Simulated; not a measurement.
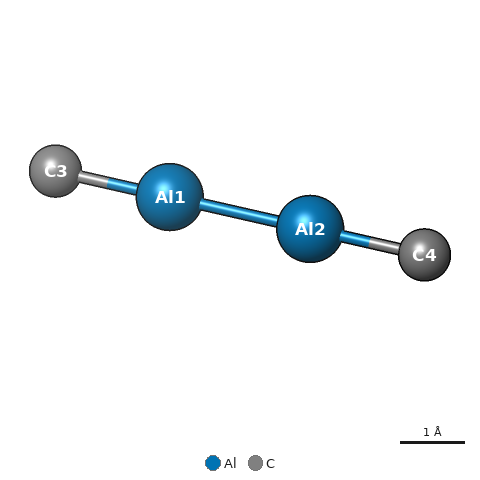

Figure made from data computed with an electronic-structure code.

Numbered structure. State: neutral, triplet. Geometry: a fixed input geometry, not necessarily a minimum.

Give the bond lengths.

| bond | length (Å) |
| --- | --- |
| Al1–Al2 | 2.338 |
| Al1–C3 | 1.903 |
| Al2–C4 | 1.903 |

The spin state was imposed, and no run here compares it with a lower spin, which may lie lower.
